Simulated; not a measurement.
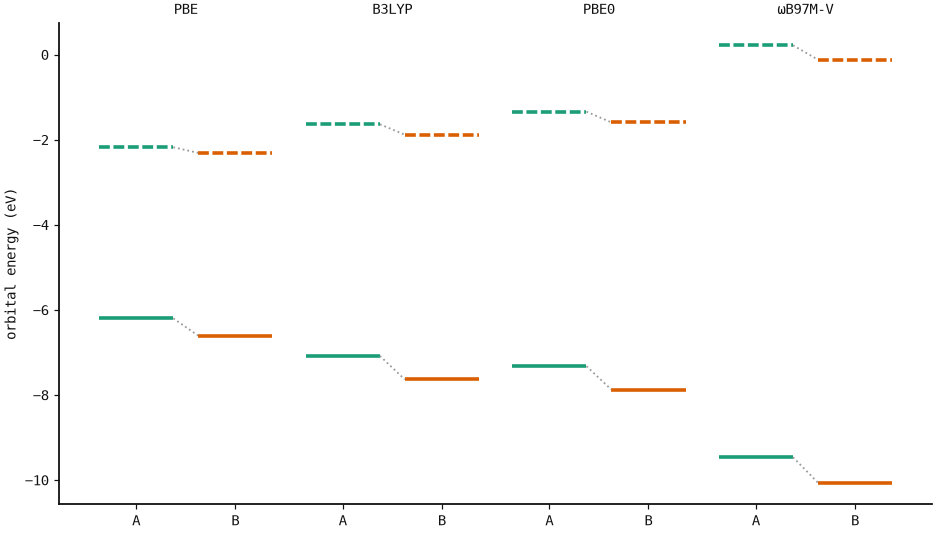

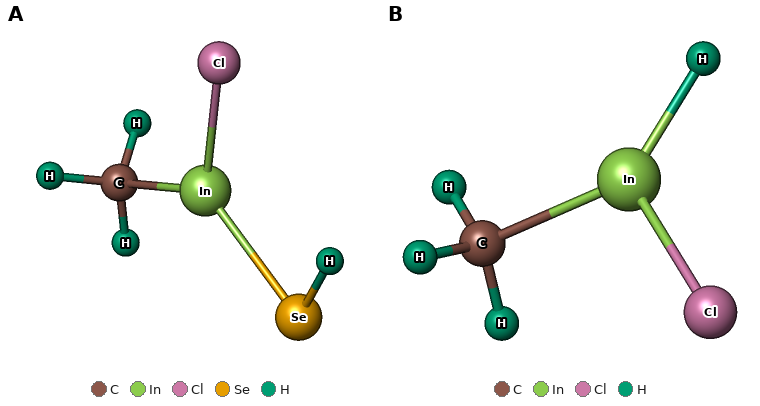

One change: A, CH₄ClInSe (SMILES [CH3][In]([Cl])[SeH]), becomes B, CH₄ClIn (SMILES [CH3][InH][Cl]). SeH on In is replaced by H. HOMO (solid) and LUMO (dashed) computed in def2-TZVPP at PBE0-D4/def2-TZVP geometries, both minima by their frequencies, gas phase. Empty levels above zero depend strongly on the basis.

**What does the change do to HOMO and LUMO?**

PBE: the HOMO falls by 0.40 eV, the LUMO falls by 0.13 eV, and the separation goes from 4.02 to 4.30 eV. B3LYP: the HOMO falls by 0.55 eV, the LUMO falls by 0.24 eV, and the separation goes from 5.44 to 5.75 eV. PBE0: the HOMO falls by 0.55 eV, the LUMO falls by 0.25 eV, and the separation goes from 5.98 to 6.28 eV. ωB97M-V: the HOMO falls by 0.60 eV, the LUMO falls by 0.34 eV, and the separation goes from 9.68 to 9.94 eV.

**Do the functionals agree on the effect?**

They agree on the direction for both levels; the HOMO shift lies between −0.60 and −0.40 eV and the LUMO shift between −0.34 and −0.13 eV, while the separations themselves differ by up to 5.7 eV between functionals.

Note: core potentials past krypton; spin-orbit coupling is left out, and with In it can shift these values.
